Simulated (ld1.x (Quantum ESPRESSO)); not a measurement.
# Pseudopotential generation for zirconium: TM, PBE, part 2 of 2

Aim: build the potential from the settings below, then test how well it stands in for the atom: other configurations, scattering, ghost states and the plane-wave cutoff that it needs.

ld1.x (Quantum ESPRESSO) 7.5; PBE, scalar-relativistic. Earlier steps stand in the parts before.

**3. Testing the new file in other configurations**

Input file Zr.test.in:

```
 &input
   title='Zr', zed=40., rel=1, dft='PBE', iswitch=2,
   config='[Kr] 4d2 5s2 5p0'
 /
 &test
   file_pseudo='Zr.UPF', nconf=8,
   configts(1)='4s2 4p6 4d2 5s2 5p0',
   configts(2)='4s2 4p6 4d2 5s1 5p0',
   configts(3)='4s2 4p6 4d2 5s0 5p0',
   configts(4)='4s2 4p6 4d1 5s0 5p0',
   configts(5)='4s1 4p6 4d2 5s2 5p0',
   configts(6)='4s2 4p6 4d2 5s1 5p1',
   configts(7)='4s2 4p6 4d3 5s1 5p0',
   configts(8)='4s2 4p5 4d2 5s2 5p0'
 /
```

Launch:

```console
$ ld1.x < Zr.test.in > Zr.test.out
```

Zr.test.out, the pseudopotential blocks, each with the warnings that came before it:

```text
     Warning: n=1, l=0 expected 0 nodes, found 1
     ---------------------- Testing the pseudopotential ----------------------

     Zr
     scalar relativistic calculation

     atomic number is 40.00   valence charge is 12.00
     dft =PBE   lsd =0 sic =0 latt =0  beta=0.20 tr2=1.0E-14
     mesh =1225 r(mesh) = 100.59681 xmin = -7.00 dx = 0.01250

     n l     nl             e AE (Ry)        e PS (Ry)    De AE-PS (Ry)
     1 0     4S   1( 2.00)       -4.00601       -4.00601       -0.00000
     2 1     4P   1( 6.00)       -2.38587       -2.38589        0.00002
     3 2     4D   1( 2.00)       -0.26451       -0.26451       -0.00001
     2 0     5S   1( 2.00)       -0.32628       -0.35872        0.03245  !
     3 1     5P   1( 0.00)       -0.10799       -0.10885        0.00086

     eps = 3.8E-15  iter = 19

     Etot =   -7197.066779 Ry,   -3598.533389 Ha,  -97921.081979 eV
     Etotps =  -168.163138 Ry,     -84.081569 Ha,   -2287.976044 eV

     Ekin =      27.751660 Ry,      13.875830 Ha,     377.580569 eV
     Encl =    -184.615765 Ry,     -92.307882 Ha,   -2511.825438 eV
     Ehrt =      74.803466 Ry,      37.401733 Ha,    1017.752996 eV
     Ecxc =     -86.933290 Ry,     -43.466645 Ha,   -1182.787662 eV
     (Ecc =     -72.468178 Ry,     -36.234089 Ha,    -985.979790 eV)
     Epseu=       0.830791 Ry,       0.415396 Ha,      11.303490 eV

     ---------------------- End of pseudopotential test ----------------------

     ---------------------- Testing the pseudopotential ----------------------

     Zr
     scalar relativistic calculation

     atomic number is 40.00   valence charge is 12.00
     dft =PBE   lsd =0 sic =0 latt =0  beta=0.20 tr2=1.0E-14
     mesh =1225 r(mesh) = 100.59681 xmin = -7.00 dx = 0.01250

     n l     nl             e AE (Ry)        e PS (Ry)    De AE-PS (Ry)
     1 0     4S   1( 2.00)       -4.49658       -4.53761        0.04103  !
     2 1     4P   1( 6.00)       -2.87681       -2.91272        0.03590  !
     3 2     4D   1( 2.00)       -0.73368       -0.76465        0.03098  !
     2 0     5S   1( 1.00)       -0.73090       -0.80591        0.07501  !
     3 1     5P   1( 0.00)       -0.46021       -0.49276        0.03255  !

     eps = 5.9E-15  iter = 23

     Etot =   -7196.542213 Ry,   -3598.271106 Ha,  -97913.944892 eV
     Etotps =  -167.586000 Ry,     -83.793000 Ha,   -2280.123694 eV
     dEtot_ae =       0.524566 Ry
     dEtot_ps =       0.577137 Ry,   Delta E=      -0.052571 Ry

     Ekin =      27.743509 Ry,      13.871755 Ha,     377.469670 eV
     Encl =    -178.481717 Ry,     -89.240858 Ha,   -2428.367467 eV
     Ehrt =      68.857757 Ry,      34.428879 Ha,     936.857515 eV
     Ecxc =     -86.461942 Ry,     -43.230971 Ha,   -1176.374652 eV
     (Ecc =     -72.468178 Ry,     -36.234089 Ha,    -985.979790 eV)
     Epseu=       0.756392 Ry,       0.378196 Ha,      10.291240 eV

     ---------------------- End of pseudopotential test ----------------------

     ---------------------- Testing the pseudopotential ----------------------

     Zr
     scalar relativistic calculation

     atomic number is 40.00   valence charge is 12.00
     dft =PBE   lsd =0 sic =0 latt =0  beta=0.20 tr2=1.0E-14
     mesh =1225 r(mesh) = 100.59681 xmin = -7.00 dx = 0.01250

     n l     nl             e AE (Ry)        e PS (Ry)    De AE-PS (Ry)
     1 0     4S   1( 2.00)       -5.07046       -5.16166        0.09120  !
     2 1     4P   1( 6.00)       -3.44852       -3.52685        0.07833  !
     3 2     4D   1( 2.00)       -1.27152       -1.33932        0.06780  !
     2 0     5S   1( 0.00)       -1.17881       -1.30755        0.12875  !
     3 1     5P   1( 0.00)       -0.85757       -0.93416        0.07659  !

     eps = 7.9E-15  iter = 19

     Etot =   -7195.591120 Ry,   -3597.795560 Ha,  -97901.004620 eV
     Etotps =  -166.533282 Ry,     -83.266641 Ha,   -2265.800728 eV
     dEtot_ae =       1.475659 Ry
     dEtot_ps =       1.629856 Ry,   Delta E=      -0.154197 Ry

     Ekin =      27.560237 Ry,      13.780119 Ha,     374.976130 eV
     Encl =    -171.314905 Ry,     -85.657452 Ha,   -2330.858023 eV
     Ehrt =      62.476391 Ry,      31.238195 Ha,     850.034602 eV
     Ecxc =     -85.902725 Ry,     -42.951363 Ha,   -1168.766116 eV
     (Ecc =     -72.468178 Ry,     -36.234089 Ha,    -985.979790 eV)
     Epseu=       0.647720 Ry,       0.323860 Ha,       8.812679 eV

     ---------------------- End of pseudopotential test ----------------------

     ---------------------- Testing the pseudopotential ----------------------

     Zr
     scalar relativistic calculation

     atomic number is 40.00   valence charge is 12.00
     dft =PBE   lsd =0 sic =0 latt =0  beta=0.20 tr2=1.0E-14
     mesh =1225 r(mesh) = 100.59681 xmin = -7.00 dx = 0.01250

     n l     nl             e AE (Ry)        e PS (Ry)    De AE-PS (Ry)
     1 0     4S   1( 2.00)       -5.99378       -6.08764        0.09386  !
     2 1     4P   1( 6.00)       -4.34899       -4.43097        0.08198  !
     3 2     4D   1( 1.00)       -2.07285       -2.14732        0.07447  !
     2 0     5S   1( 0.00)       -1.78561       -1.95630        0.17068  !
     3 1     5P   1( 0.00)       -1.39421       -1.49332        0.09911  !

     eps = 5.0E-15  iter = 19

     Etot =   -7193.928092 Ry,   -3596.964046 Ha,  -97878.377969 eV
     Etotps =  -164.798783 Ry,     -82.399391 Ha,   -2242.201663 eV
     dEtot_ae =       3.138687 Ry
     dEtot_ps =       3.364355 Ry,   Delta E=      -0.225668 Ry

     Ekin =      25.451404 Ry,      12.725702 Ha,     346.283987 eV
     Encl =    -159.672841 Ry,     -79.836420 Ha,   -2172.459671 eV
     Ehrt =      53.773436 Ry,      26.886718 Ha,     731.624863 eV
     Ecxc =     -85.092167 Ry,     -42.546083 Ha,   -1157.737905 eV
     (Ecc =     -72.468178 Ry,     -36.234089 Ha,    -985.979790 eV)
     Epseu=       0.741385 Ry,       0.370693 Ha,      10.087062 eV

     ---------------------- End of pseudopotential test ----------------------

     ---------------------- Testing the pseudopotential ----------------------

     Zr
     scalar relativistic calculation

     atomic number is 40.00   valence charge is 12.00
     dft =PBE   lsd =0 sic =0 latt =0  beta=0.20 tr2=1.0E-14
     mesh =1225 r(mesh) = 100.59681 xmin = -7.00 dx = 0.01250

     n l     nl             e AE (Ry)        e PS (Ry)    De AE-PS (Ry)
     1 0     4S   1( 1.00)       -4.92348       -4.93292        0.00944  !
     2 1     4P   1( 6.00)       -3.26419       -3.25283       -0.01136  !
     3 2     4D   1( 2.00)       -0.99112       -0.98132       -0.00981  !
     2 0     5S   1( 2.00)       -0.83829       -0.91072        0.07244  !
     3 1     5P   1( 0.00)       -0.52987       -0.54161        0.01173  !

     eps = 5.4E-15  iter = 20

     Etot =   -7192.618175 Ry,   -3596.309088 Ha,  -97860.555643 eV
     Etotps =  -163.707661 Ry,     -81.853831 Ha,   -2227.356204 eV
     dEtot_ae =       4.448604 Ry
     dEtot_ps =       4.455476 Ry,   Delta E=      -0.006872 Ry

     Ekin =      29.377059 Ry,      14.688530 Ha,     399.695253 eV
     Encl =    -173.153083 Ry,     -86.576542 Ha,   -2355.867717 eV
     Ehrt =      65.480828 Ry,      32.740414 Ha,     890.912045 eV
     Ecxc =     -85.807821 Ry,     -42.903911 Ha,   -1167.474884 eV
     (Ecc =     -72.468178 Ry,     -36.234089 Ha,    -985.979790 eV)
     Epseu=       0.395357 Ry,       0.197678 Ha,       5.379100 eV

     ---------------------- End of pseudopotential test ----------------------

     ---------------------- Testing the pseudopotential ----------------------

     Zr
     scalar relativistic calculation

     atomic number is 40.00   valence charge is 12.00
     dft =PBE   lsd =0 sic =0 latt =0  beta=0.20 tr2=1.0E-14
     mesh =1225 r(mesh) = 100.59681 xmin = -7.00 dx = 0.01250

     n l     nl             e AE (Ry)        e PS (Ry)    De AE-PS (Ry)
     1 0     4S   1( 2.00)       -4.09709       -4.11889        0.02180  !
     2 1     4P   1( 6.00)       -2.47658       -2.49357        0.01699  !
     3 2     4D   1( 2.00)       -0.34196       -0.35355        0.01159  !
     2 0     5S   1( 1.00)       -0.37902       -0.42275        0.04373  !
     3 1     5P   1( 1.00)       -0.15029       -0.15313        0.00284

     eps = 6.2E-15  iter = 17

     Etot =   -7196.843245 Ry,   -3598.421623 Ha,  -97918.040652 eV
     Etotps =  -167.903311 Ry,     -83.951656 Ha,   -2284.440926 eV
     dEtot_ae =       0.223533 Ry
     dEtot_ps =       0.259826 Ry,   Delta E=      -0.036293 Ry

     Ekin =      27.959567 Ry,      13.979783 Ha,     380.409287 eV
     Encl =    -183.474172 Ry,     -91.737086 Ha,   -2496.293285 eV
     Ehrt =      73.621999 Ry,      36.811000 Ha,    1001.678328 eV
     Ecxc =     -86.765226 Ry,     -43.382613 Ha,   -1180.501042 eV
     (Ecc =     -72.468178 Ry,     -36.234089 Ha,    -985.979790 eV)
     Epseu=       0.754521 Ry,       0.377261 Ha,      10.265786 eV

     ---------------------- End of pseudopotential test ----------------------

     ---------------------- Testing the pseudopotential ----------------------

     Zr
     scalar relativistic calculation

     atomic number is 40.00   valence charge is 12.00
     dft =PBE   lsd =0 sic =0 latt =0  beta=0.20 tr2=1.0E-14
     mesh =1225 r(mesh) = 100.59681 xmin = -7.00 dx = 0.01250

     n l     nl             e AE (Ry)        e PS (Ry)    De AE-PS (Ry)
     1 0     4S   1( 2.00)       -3.85286       -3.88315        0.03029  !
     2 1     4P   1( 6.00)       -2.24251       -2.26515        0.02264  !
     3 2     4D   1( 3.00)       -0.17151       -0.18581        0.01430  !
     2 0     5S   1( 1.00)       -0.28240       -0.32224        0.03984  !
     3 1     5P   1( 0.00)       -0.08636       -0.09405        0.00769  !

     eps = 5.9E-15  iter = 14

     Etot =   -7196.978959 Ry,   -3598.489480 Ha,  -97919.887130 eV
     Etotps =  -168.046585 Ry,     -84.023293 Ha,   -2286.390270 eV
     dEtot_ae =       0.087820 Ry
     dEtot_ps =       0.116552 Ry,   Delta E=      -0.028732 Ry

     Ekin =      28.740273 Ry,      14.370137 Ha,     391.031337 eV
     Encl =    -186.596856 Ry,     -93.298428 Ha,   -2538.779562 eV
     Ehrt =      76.110003 Ry,      38.055002 Ha,    1035.529350 eV
     Ecxc =     -86.998762 Ry,     -43.499381 Ha,   -1183.678464 eV
     (Ecc =     -72.468178 Ry,     -36.234089 Ha,    -985.979790 eV)
     Epseu=       0.698757 Ry,       0.349378 Ha,       9.507068 eV

     ---------------------- End of pseudopotential test ----------------------

     ---------------------- Testing the pseudopotential ----------------------

     Zr
     scalar relativistic calculation

     atomic number is 40.00   valence charge is 12.00
     dft =PBE   lsd =0 sic =0 latt =0  beta=0.20 tr2=1.0E-14
     mesh =1225 r(mesh) = 100.59681 xmin = -7.00 dx = 0.01250

     n l     nl             e AE (Ry)        e PS (Ry)    De AE-PS (Ry)
     1 0     4S   1( 2.00)       -4.88249       -4.87073       -0.01176  !
     2 1     4P   1( 5.00)       -3.22951       -3.21743       -0.01208  !
     3 2     4D   1( 2.00)       -0.97324       -0.96969       -0.00355
     2 0     5S   1( 2.00)       -0.83676       -0.90237        0.06561  !
     3 1     5P   1( 0.00)       -0.52961       -0.54214        0.01252  !

     eps = 6.3E-15  iter = 21

     Etot =   -7194.274280 Ry,   -3597.137140 Ha,  -97883.088095 eV
     Etotps =  -165.374171 Ry,     -82.687085 Ha,   -2250.030217 eV
     dEtot_ae =       2.792499 Ry
     dEtot_ps =       2.788967 Ry,   Delta E=       0.003532 Ry

     Ekin =      27.327410 Ry,      13.663705 Ha,     371.808361 eV
     Encl =    -173.195879 Ry,     -86.597940 Ha,   -2356.449986 eV
     Ehrt =      65.767609 Ry,      32.883804 Ha,     894.813903 eV
     Ecxc =     -86.117580 Ry,     -43.058790 Ha,   -1171.689364 eV
     (Ecc =     -72.468178 Ry,     -36.234089 Ha,    -985.979790 eV)
     Epseu=       0.844269 Ry,       0.422135 Ha,      11.486869 eV

     ---------------------- End of pseudopotential test ----------------------
```

The tests as a table, with energies relative to 4s2 4p6 4d2 5s2 5p0.

| valence configuration | charge | ΔE all-electron (eV) | error AE − PS (meV) |
| --- | --- | --- | --- |
| 4s2 4p6 4d2 5s1 5p0 | +1 | 7.137 | -715 |
| 4s2 4p6 4d2 5s0 5p0 | +2 | 20.077 | -2098 |
| 4s2 4p6 4d1 5s0 5p0 | +3 | 42.704 | -3070 |
| 4s1 4p6 4d2 5s2 5p0 | +1 | 60.526 | -93 |
| 4s2 4p6 4d2 5s1 5p1 | 0 | 3.041 | -494 |
| 4s2 4p6 4d3 5s1 5p0 | 0 | 1.195 | -391 |
| 4s2 4p5 4d2 5s2 5p0 | +1 | 37.994 | +48 |

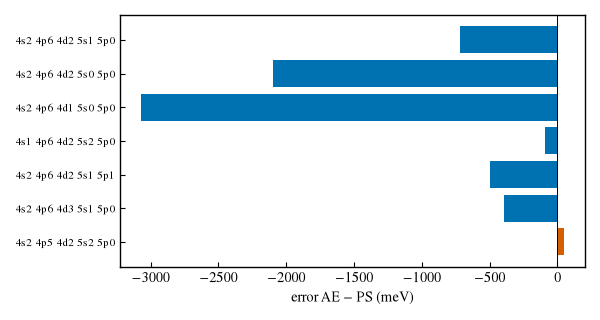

Error of the potential in each test configuration.

**4. Does it scatter like the atom?**

Taken from the files of the generation run. The phase is arctan(r·u′/u) with u = r·R, unwrapped, with energies in Ry. A pole is an energy at which the radial function vanishes at the test radius. The pseudo phase is shifted by a multiple of π to meet the all-electron one at the reference energy. Levels narrower than the energy grid can be missing from the poles. The last column is the largest difference on the grid between −1 and +1 Ry.

```tsv
channel	radius (bohr)	reference (Ry)	poles AE	poles PS	window around the reference with phases within 0.05 rad (Ry)	largest difference near zero (rad)
s	2.24	-4.01	-3.73	-3.73, 3.71	below -0.7	0.709
p	2.24	-2.39	-1.88	-1.88	below 1.7	0.010
d	2.24	-0.26	1.11	1.09	below 3.4	0.002
```

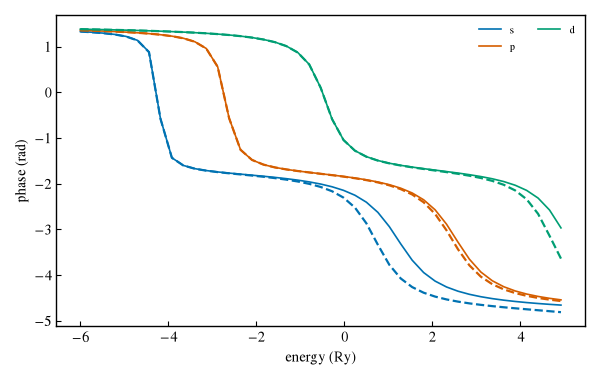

All-electron (solid) and pseudo (dashed) phases against energy.

**5. Cutoff and ghost test in a Bessel basis**

This step uses the generator's waves and projectors in a separate script. Basis: spherical Bessel functions vanishing at 20 bohr, q² up to the cutoff; potential fixed at the reference.

All-electron valence levels (Ry): 4s -4.0060, 5s -0.3263, 4d -0.2645, 4p -2.3859, 5p -0.1080. The lowest levels of each channel (Ry) by cutoff; the last column sums, over occupied levels, occupation times the distance from the level at 400 Ry. A positive value at high cutoff is not a bound level.

```tsv
cutoff (Ry)	s #1	s #2	d #1	p #1	p #2	f #1	Σ f·Δε (mRy)
8	-3.9710	-0.3504	-0.0860	-2.0701	-0.0840	0.1010	2338.5
12	-3.9757	-0.3582	-0.1694	-2.3068	-0.1018	0.1010	726.7
18	-3.9982	-0.3585	-0.2353	-2.3501	-0.1070	0.1010	289.0
25	-4.0045	-0.3585	-0.2559	-2.3558	-0.1071	0.1010	201.1
35	-4.0050	-0.3586	-0.2637	-2.3761	-0.1081	0.1010	62.6
50	-4.0060	-0.3586	-0.2645	-2.3847	-0.1088	0.1010	7.7
60	-4.0060	-0.3587	-0.2645	-2.3849	-0.1088	0.1010	6.4
80	-4.0060	-0.3587	-0.2645	-2.3855	-0.1088	0.1010	2.6
100	-4.0060	-0.3587	-0.2645	-2.3858	-0.1088	0.1010	0.3
120	-4.0060	-0.3587	-0.2645	-2.3859	-0.1088	0.1010	0.2
400	-4.0060	-0.3587	-0.2645	-2.3859	-0.1088	0.1010	0.0
```

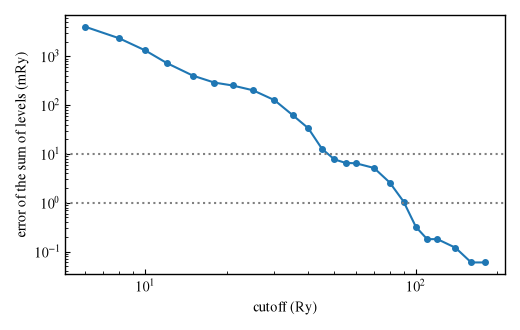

Occupation-weighted error of the valence levels against the cutoff; the dotted lines mark 10 and 1 mRy.

The sum stays within 10 mRy from 50 Ry and within 1 mRy from 100 Ry. The sum leaves out empty levels, which can need more. Ghost test: no level below the all-electron spectrum of its channel (s, d, p, f tested).

**6. Summary of results**

This closing draws on all 2 parts.

| quantity | value |
| --- | --- |
| cutoffs for 10 and 1 mRy, occupied levels | 50 Ry and 100 Ry |
| bound ghosts | none found |
| largest miss of a reference level | 442 meV (5s) |
| largest test error (AE − PS) | -3070 meV, for 4s2 4p6 4d1 5s0 5p0 |
| largest phase difference near zero energy, channels read | 0.709 rad |

Already in the reference configuration the 5s level is off by 442 meV; it has no partial wave or projector of its own. The worst unpolarised test, 4s2 4p6 4d1 5s0 5p0, is off by 3070 meV on 42.7 eV; by total energies transferability rates as poor. By its cutoff, 50 Ry for the looser tolerance, it is of middling hardness. The slowest occupied level is 4p: taken alone it needs 70 Ry to come within 1 mRy, against 40 Ry for 4s. The Bessel-basis test finds no level below the valence levels. Near zero energy the largest phase difference among the channels read is 0.71 rad, in the s channel. All of this concerns the isolated atom, not yet a solid.

Run time: the run behind this needed 1.7 s on one thread (processor not recorded).
